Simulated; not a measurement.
## Molecular dynamics, with input and output: CH8BNSi (part 1 of 2)

CH8BNSi, computed with RKS PBE/STO-3G.

It belongs to a series of runs on one base structure; here: dynamics from the start. Figures and captions count atoms from 1; the log counts them from 0 in places.

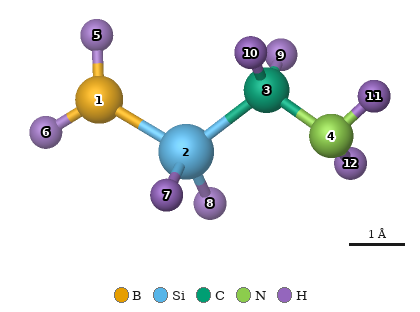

Figure 1. The input geometry (ball-and-stick view, seen at an oblique angle; atoms are numbered from 1 in the order of the input). Bond lengths as drawn: B–H 1.18 Å, B–Si 1.96 Å, C–H 1.11 to 1.12 Å, C–N 1.54 Å, C–Si 1.90 Å, H–N 1.07 Å and H–Si 1.46 Å.

**Input file**
```yaml
crystal:
  periodic: [false, false, false]
  atoms:
    - { symbol: B, position_ang: [-0.945698, 2.173758, 0.031407] }
    - { symbol: Si, position_ang: [-0.632189, 0.310749, 0.558839] }
    - { symbol: C, position_ang: [0.792888, -0.539045, -0.366077] }
    - { symbol: "N", position_ang: [0.971587, -1.981242, 0.134164] }
    - { symbol: H, position_ang: [-0.300769, 2.724987, -0.791249] }
    - { symbol: H, position_ang: [-1.806454, 2.80355, 0.540476] }
    - { symbol: H, position_ang: [-0.372574, 0.255503, 1.994467] }
    - { symbol: H, position_ang: [-1.85213, -0.459178, 0.325537] }
    - { symbol: H, position_ang: [0.634844, -0.470903, -1.468679] }
    - { symbol: H, position_ang: [1.742988, -0.006912, -0.152933] }
    - { symbol: H, position_ang: [1.733863, -2.377292, -0.511534] }
    - { symbol: H, position_ang: [0.110644, -2.489075, -0.260118] }
basis:
  gaussian: { orbitals: STO-3G }
hamiltonian:
  xc: pbe
md:
  timestep: 0.5
  n_steps: 100
  ensemble: nve
  temperature: 500.0
  initial_velocities: maxwell_boltzmann
  seed: 207518
scf:
  lower_state_search: "off"
```

Command:
```bash
dft run input.yaml --threads 1 --pin off --max-ram 2048MiB --backend cpu --events-out ev --progress --plain --runs-dir out
```

**The program's output**
```
Engine: dft, aarch64-unknown-linux-gnu
Functional definition: PBE
  parameter kappa = 0.804
  parameter beta = 0.06672455060314922
  exchange = pbe_x(kappa = kappa, mu = beta*pi^2/3)
  correlation = pbe_c(beta = beta)
these checks for a lower state are left out or cut short: stability, starts, cluster_reference, orbital_swaps, neighbouring_geometries, increment
453 factors; integrals over basis functions are off by at most 1.1e-5 eV
mean field evaluation 1: about -11067.2455 eV, gradient 1.9e1 eV
mean field evaluation 2: about -11009.5850 eV, gradient 8.8e1 eV
mean field evaluation 4: about -11068.2831 eV, gradient 5.3e0 eV
mean field evaluation 8: about -11068.2938 eV, gradient 1.7e-1 eV
mean field evaluation 16: about -11068.2940 eV, gradient 7.2e-6 eV
mean field -11068.29397682 eV, -406.7523012891 hartree, gradient 7.2e-6 eV, S^2 0.000000; 0 other end points of the search recorded, 0 dependent functions left out
the calculation of the forces begins
reference -11068.29400115 eV, -406.7523021831 hartree; 20, 20 occupied and 12, 12 virtual orbitals, 453 factors
md step     0: t =     0.00 fs  T =   500.0 K  F+E_penalty+E_count = -11068.29397682 eV  E_kin = 0.646300 eV  conserved = -11067.64767683 eV  (14 SCF iters)
these checks for a lower state are left out or cut short: stability, starts, cluster_reference, orbital_swaps, neighbouring_geometries, increment
453 factors; integrals over basis functions are off by at most 1.1e-5 eV
mean field -11068.27679913 eV, -406.7516700205 hartree, gradient 2.6e-6 eV, S^2 0.000000; 0 other end points of the search recorded, 0 dependent functions left out
the calculation of the forces begins
reference -11068.27682353 eV, -406.7516709171 hartree; 20, 20 occupied and 12, 12 virtual orbitals, 453 factors
md step     1: t =     0.50 fs  T =   486.9 K  F+E_penalty+E_count = -11068.27679913 eV  E_kin = 0.629416 eV  conserved = -11067.64738318 eV  (17 SCF iters)
[... from here on the SCF iterations and repeated set-up lines of each step are left out, up to the last step ...]
md step     2: t =     1.00 fs  T =   450.6 K  F+E_penalty+E_count = -11068.22901026 eV  E_kin = 0.582411 eV  conserved = -11067.64659963 eV  (17 SCF iters)
md step     3: t =     1.50 fs  T =   400.1 K  F+E_penalty+E_count = -11068.16272880 eV  E_kin = 0.517124 eV  conserved = -11067.64560440 eV  (18 SCF iters)
md step     4: t =     2.00 fs  T =   347.1 K  F+E_penalty+E_count = -11068.09337857 eV  E_kin = 0.448632 eV  conserved = -11067.64474685 eV  (18 SCF iters)
md step     5: t =     2.50 fs  T =   301.7 K  F+E_penalty+E_count = -11068.03432756 eV  E_kin = 0.390035 eV  conserved = -11067.64429212 eV  (17 SCF iters)
md step     6: t =     3.00 fs  T =   269.6 K  F+E_penalty+E_count = -11067.99280233 eV  E_kin = 0.348503 eV  conserved = -11067.64429925 eV  (16 SCF iters)
md step     7: t =     3.50 fs  T =   250.9 K  F+E_penalty+E_count = -11067.96890264 eV  E_kin = 0.324274 eV  conserved = -11067.64462874 eV  (17 SCF iters)
md step     8: t =     4.00 fs  T =   241.8 K  F+E_penalty+E_count = -11067.95761373 eV  E_kin = 0.312543 eV  conserved = -11067.64507028 eV  (18 SCF iters)
md step     9: t =     4.50 fs  T =   237.1 K  F+E_penalty+E_count = -11067.95198574 eV  E_kin = 0.306517 eV  conserved = -11067.64546891 eV  (18 SCF iters)
md step    10: t =     5.00 fs  T =   232.0 K  F+E_penalty+E_count = -11067.94565226 eV  E_kin = 0.299901 eV  conserved = -11067.64575079 eV  (18 SCF iters)
md step    11: t =     5.50 fs  T =   223.0 K  F+E_penalty+E_count = -11067.93418506 eV  E_kin = 0.288309 eV  conserved = -11067.64587617 eV  (18 SCF iters)
md step    12: t =     6.00 fs  T =   208.9 K  F+E_penalty+E_count = -11067.91585795 eV  E_kin = 0.270063 eV  conserved = -11067.64579516 eV  (18 SCF iters)
md step    13: t =     6.50 fs  T =   191.0 K  F+E_penalty+E_count = -11067.89240930 eV  E_kin = 0.246947 eV  conserved = -11067.64546249 eV  (18 SCF iters)
md step    14: t =     7.00 fs  T =   173.8 K  F+E_penalty+E_count = -11067.86955680 eV  E_kin = 0.224640 eV  conserved = -11067.64491635 eV  (18 SCF iters)
md step    15: t =     7.50 fs  T =   163.8 K  F+E_penalty+E_count = -11067.85613490 eV  E_kin = 0.211778 eV  conserved = -11067.64435695 eV  (18 SCF iters)
md step    16: t =     8.00 fs  T =   167.7 K  F+E_penalty+E_count = -11067.86086329 eV  E_kin = 0.216760 eV  conserved = -11067.64410348 eV  (12 SCF iters)
md step    17: t =     8.50 fs  T =   188.1 K  F+E_penalty+E_count = -11067.88754865 eV  E_kin = 0.243159 eV  conserved = -11067.64438927 eV  (17 SCF iters)
md step    18: t =     9.00 fs  T =   221.7 K  F+E_penalty+E_count = -11067.93175118 eV  E_kin = 0.286606 eV  conserved = -11067.64514567 eV  (17 SCF iters)
md step    19: t =     9.50 fs  T =   259.9 K  F+E_penalty+E_count = -11067.98191909 eV  E_kin = 0.335907 eV  conserved = -11067.64601160 eV  (17 SCF iters)
md step    20: t =    10.00 fs  T =   292.6 K  F+E_penalty+E_count = -11068.02479145 eV  E_kin = 0.378213 eV  conserved = -11067.64657806 eV  (18 SCF iters)
md step    21: t =    10.50 fs  T =   313.2 K  F+E_penalty+E_count = -11068.05152209 eV  E_kin = 0.404875 eV  conserved = -11067.64664752 eV  (17 SCF iters)
md step    22: t =    11.00 fs  T =   320.6 K  F+E_penalty+E_count = -11068.06071385 eV  E_kin = 0.414397 eV  conserved = -11067.64631668 eV  (17 SCF iters)
md step    23: t =    11.50 fs  T =   318.1 K  F+E_penalty+E_count = -11068.05708617 eV  E_kin = 0.411223 eV  conserved = -11067.64586278 eV  (18 SCF iters)
md step    24: t =    12.00 fs  T =   310.9 K  F+E_penalty+E_count = -11068.04739116 eV  E_kin = 0.401848 eV  conserved = -11067.64554275 eV  (18 SCF iters)
md step    25: t =    12.50 fs  T =   302.6 K  F+E_penalty+E_count = -11068.03655862 eV  E_kin = 0.391117 eV  conserved = -11067.64544176 eV  (18 SCF iters)
md step    26: t =    13.00 fs  T =   294.6 K  F+E_penalty+E_count = -11068.02630125 eV  E_kin = 0.380824 eV  conserved = -11067.64547686 eV  (18 SCF iters)
md step    27: t =    13.50 fs  T =   286.8 K  F+E_penalty+E_count = -11068.01621294 eV  E_kin = 0.370696 eV  conserved = -11067.64551711 eV  (18 SCF iters)
md step    28: t =    14.00 fs  T =   278.6 K  F+E_penalty+E_count = -11068.00566423 eV  E_kin = 0.360167 eV  conserved = -11067.64549724 eV  (18 SCF iters)
md step    29: t =    14.50 fs  T =   270.3 K  F+E_penalty+E_count = -11067.99481582 eV  E_kin = 0.349370 eV  conserved = -11067.64544547 eV  (19 SCF iters)
md step    30: t =    15.00 fs  T =   262.1 K  F+E_penalty+E_count = -11067.98428806 eV  E_kin = 0.338852 eV  conserved = -11067.64543633 eV  (19 SCF iters)
md step    31: t =    15.50 fs  T =   254.2 K  F+E_penalty+E_count = -11067.97412484 eV  E_kin = 0.328598 eV  conserved = -11067.64552687 eV  (19 SCF iters)
md step    32: t =    16.00 fs  T =   245.5 K  F+E_penalty+E_count = -11067.96302303 eV  E_kin = 0.317319 eV  conserved = -11067.64570401 eV  (19 SCF iters)
md step    33: t =    16.50 fs  T =   234.2 K  F+E_penalty+E_count = -11067.94859787 eV  E_kin = 0.302730 eV  conserved = -11067.64586743 eV  (19 SCF iters)
md step    34: t =    17.00 fs  T =   219.0 K  F+E_penalty+E_count = -11067.92892547 eV  E_kin = 0.283063 eV  conserved = -11067.64586247 eV  (19 SCF iters)
md step    35: t =    17.50 fs  T =   200.5 K  F+E_penalty+E_count = -11067.90480307 eV  E_kin = 0.259224 eV  conserved = -11067.64557955 eV  (19 SCF iters)
md step    36: t =    18.00 fs  T =   182.7 K  F+E_penalty+E_count = -11067.88119016 eV  E_kin = 0.236102 eV  conserved = -11067.64508777 eV  (19 SCF iters)
md step    37: t =    18.50 fs  T =   171.2 K  F+E_penalty+E_count = -11067.86593239 eV  E_kin = 0.221254 eV  conserved = -11067.64467819 eV  (19 SCF iters)
md step    38: t =    19.00 fs  T =   170.7 K  F+E_penalty+E_count = -11067.86535115 eV  E_kin = 0.220670 eV  conserved = -11067.64468132 eV  (19 SCF iters)
md step    39: t =    19.50 fs  T =   181.2 K  F+E_penalty+E_count = -11067.87943560 eV  E_kin = 0.234269 eV  conserved = -11067.64516637 eV  (19 SCF iters)
md step    40: t =    20.00 fs  T =   197.3 K  F+E_penalty+E_count = -11067.90092661 eV  E_kin = 0.255091 eV  conserved = -11067.64583545 eV  (19 SCF iters)
md step    41: t =    20.50 fs  T =   211.5 K  F+E_penalty+E_count = -11067.91967242 eV  E_kin = 0.273398 eV  conserved = -11067.64627481 eV  (19 SCF iters)
md step    42: t =    21.00 fs  T =   218.5 K  F+E_penalty+E_count = -11067.92872053 eV  E_kin = 0.282434 eV  conserved = -11067.64628606 eV  (19 SCF iters)
md step    43: t =    21.50 fs  T =   217.7 K  F+E_penalty+E_count = -11067.92739941 eV  E_kin = 0.281425 eV  conserved = -11067.64597404 eV  (19 SCF iters)
md step    44: t =    22.00 fs  T =   212.3 K  F+E_penalty+E_count = -11067.91998229 eV  E_kin = 0.274399 eV  conserved = -11067.64558343 eV  (18 SCF iters)
md step    45: t =    22.50 fs  T =   206.4 K  F+E_penalty+E_count = -11067.91215679 eV  E_kin = 0.266856 eV  conserved = -11067.64530032 eV  (19 SCF iters)
md step    46: t =    23.00 fs  T =   203.5 K  F+E_penalty+E_count = -11067.90819538 eV  E_kin = 0.263019 eV  conserved = -11067.64517609 eV  (19 SCF iters)
md step    47: t =    23.50 fs  T =   204.9 K  F+E_penalty+E_count = -11067.91003916 eV  E_kin = 0.264866 eV  conserved = -11067.64517338 eV  (19 SCF iters)
md step    48: t =    24.00 fs  T =   210.8 K  F+E_penalty+E_count = -11067.91774648 eV  E_kin = 0.272509 eV  conserved = -11067.64523730 eV  (19 SCF iters)
md step    49: t =    24.50 fs  T =   220.4 K  F+E_penalty+E_count = -11067.93026259 eV  E_kin = 0.284924 eV  conserved = -11067.64533892 eV  (19 SCF iters)
md step    50: t =    25.00 fs  T =   232.4 K  F+E_penalty+E_count = -11067.94586809 eV  E_kin = 0.300391 eV  conserved = -11067.64547725 eV  (19 SCF iters)
md step    51: t =    25.50 fs  T =   244.9 K  F+E_penalty+E_count = -11067.96222110 eV  E_kin = 0.316554 eV  conserved = -11067.64566664 eV  (19 SCF iters)
md step    52: t =    26.00 fs  T =   255.5 K  F+E_penalty+E_count = -11067.97618929 eV  E_kin = 0.330274 eV  conserved = -11067.64591501 eV  (19 SCF iters)
md step    53: t =    26.50 fs  T =   261.2 K  F+E_penalty+E_count = -11067.98380449 eV  E_kin = 0.337607 eV  conserved = -11067.64619718 eV  (19 SCF iters)
md step    54: t =    27.00 fs  T =   258.6 K  F+E_penalty+E_count = -11067.98074596 eV  E_kin = 0.334316 eV  conserved = -11067.64643040 eV  (19 SCF iters)
md step    55: t =    27.50 fs  T =   245.4 K  F+E_penalty+E_count = -11067.96369156 eV  E_kin = 0.317217 eV  conserved = -11067.64647486 eV  (19 SCF iters)
md step    56: t =    28.00 fs  T =   221.5 K  F+E_penalty+E_count = -11067.93244269 eV  E_kin = 0.286247 eV  conserved = -11067.64619552 eV  (19 SCF iters)
md step    57: t =    28.50 fs  T =   190.5 K  F+E_penalty+E_count = -11067.89183418 eV  E_kin = 0.246248 eV  conserved = -11067.64558633 eV  (19 SCF iters)
md step    58: t =    29.00 fs  T =   160.0 K  F+E_penalty+E_count = -11067.85162029 eV  E_kin = 0.206756 eV  conserved = -11067.64486390 eV  (19 SCF iters)
md step    59: t =    29.50 fs  T =   138.2 K  F+E_penalty+E_count = -11067.82307688 eV  E_kin = 0.178686 eV  conserved = -11067.64439052 eV  (19 SCF iters)
md step    60: t =    30.00 fs  T =   130.9 K  F+E_penalty+E_count = -11067.81360189 eV  E_kin = 0.169193 eV  conserved = -11067.64440883 eV  (19 SCF iters)
md step    61: t =    30.50 fs  T =   137.9 K  F+E_penalty+E_count = -11067.82312491 eV  E_kin = 0.178284 eV  conserved = -11067.64484043 eV  (19 SCF iters)
md step    62: t =    31.00 fs  T =   154.5 K  F+E_penalty+E_count = -11067.84514806 eV  E_kin = 0.199764 eV  conserved = -11067.64538402 eV  (19 SCF iters)
md step    63: t =    31.50 fs  T =   174.3 K  F+E_penalty+E_count = -11067.87111647 eV  E_kin = 0.225338 eV  conserved = -11067.64577806 eV  (19 SCF iters)
md step    64: t =    32.00 fs  T =   192.2 K  F+E_penalty+E_count = -11067.89442129 eV  E_kin = 0.248482 eV  conserved = -11067.64593942 eV  (19 SCF iters)
md step    65: t =    32.50 fs  T =   205.8 K  F+E_penalty+E_count = -11067.91192694 eV  E_kin = 0.266017 eV  conserved = -11067.64590983 eV  (18 SCF iters)
md step    66: t =    33.00 fs  T =   214.9 K  F+E_penalty+E_count = -11067.92355587 eV  E_kin = 0.277793 eV  conserved = -11067.64576332 eV  (18 SCF iters)
md step    67: t =    33.50 fs  T =   221.0 K  F+E_penalty+E_count = -11067.93122566 eV  E_kin = 0.285661 eV  conserved = -11067.64556432 eV  (18 SCF iters)
md step    68: t =    34.00 fs  T =   226.3 K  F+E_penalty+E_count = -11067.93783596 eV  E_kin = 0.292475 eV  conserved = -11067.64536093 eV  (18 SCF iters)
md step    69: t =    34.50 fs  T =   233.1 K  F+E_penalty+E_count = -11067.94647039 eV  E_kin = 0.301283 eV  conserved = -11067.64518689 eV  (18 SCF iters)
md step    70: t =    35.00 fs  T =   243.5 K  F+E_penalty+E_count = -11067.95979410 eV  E_kin = 0.314721 eV  conserved = -11067.64507333 eV  (18 SCF iters)
md step    71: t =    35.50 fs  T =   258.7 K  F+E_penalty+E_count = -11067.97950401 eV  E_kin = 0.334445 eV  conserved = -11067.64505946 eV  (18 SCF iters)
md step    72: t =    36.00 fs  T =   278.9 K  F+E_penalty+E_count = -11068.00569249 eV  E_kin = 0.360506 eV  conserved = -11067.64518667 eV  (19 SCF iters)
md step    73: t =    36.50 fs  T =   302.3 K  F+E_penalty+E_count = -11068.03622330 eV  E_kin = 0.390750 eV  conserved = -11067.64547291 eV  (19 SCF iters)
md step    74: t =    37.00 fs  T =   325.4 K  F+E_penalty+E_count = -11068.06651135 eV  E_kin = 0.420632 eV  conserved = -11067.64587922 eV  (18 SCF iters)
md step    75: t =    37.50 fs  T =   343.4 K  F+E_penalty+E_count = -11068.09017208 eV  E_kin = 0.443873 eV  conserved = -11067.64629877 eV  (18 SCF iters)
md step    76: t =    38.00 fs  T =   351.3 K  F+E_penalty+E_count = -11068.10069792 eV  E_kin = 0.454118 eV  conserved = -11067.64657997 eV  (18 SCF iters)
md step    77: t =    38.50 fs  T =   346.0 K  F+E_penalty+E_count = -11068.09376841 eV  E_kin = 0.447176 eV  conserved = -11067.64659227 eV  (18 SCF iters)
md step    78: t =    39.00 fs  T =   327.2 K  F+E_penalty+E_count = -11068.06920744 eV  E_kin = 0.422903 eV  conserved = -11067.64630484 eV  (18 SCF iters)
md step    79: t =    39.50 fs  T =   298.3 K  F+E_penalty+E_count = -11068.03142793 eV  E_kin = 0.385604 eV  conserved = -11067.64582430 eV  (17 SCF iters)
md step    80: t =    40.00 fs  T =   265.0 K  F+E_penalty+E_count = -11067.98784628 eV  E_kin = 0.342508 eV  conserved = -11067.64533857 eV  (18 SCF iters)
md step    81: t =    40.50 fs  T =   232.9 K  F+E_penalty+E_count = -11067.94607847 eV  E_kin = 0.301079 eV  conserved = -11067.64499927 eV  (18 SCF iters)
md step    82: t =    41.00 fs  T =   206.4 K  F+E_penalty+E_count = -11067.91162288 eV  E_kin = 0.266782 eV  conserved = -11067.64484124 eV  (18 SCF iters)
md step    83: t =    41.50 fs  T =   187.5 K  F+E_penalty+E_count = -11067.88719966 eV  E_kin = 0.242391 eV  conserved = -11067.64480837 eV  (18 SCF iters)
md step    84: t =    42.00 fs  T =   176.9 K  F+E_penalty+E_count = -11067.87344992 eV  E_kin = 0.228614 eV  conserved = -11067.64483614 eV  (18 SCF iters)
md step    85: t =    42.50 fs  T =   174.1 K  F+E_penalty+E_count = -11067.86987537 eV  E_kin = 0.224978 eV  conserved = -11067.64489719 eV  (18 SCF iters)
md step    86: t =    43.00 fs  T =   178.2 K  F+E_penalty+E_count = -11067.87530803 eV  E_kin = 0.230314 eV  conserved = -11067.64499359 eV  (18 SCF iters)
md step    87: t =    43.50 fs  T =   187.9 K  F+E_penalty+E_count = -11067.88797668 eV  E_kin = 0.242852 eV  conserved = -11067.64512423 eV  (18 SCF iters)
```

The PBE/STO-3G dynamics run behind this (12 atoms in its input) took 2.3 min of wall time on one thread of Arm Neoverse V1. The host was shared, so the time is rough. The program was a development build.
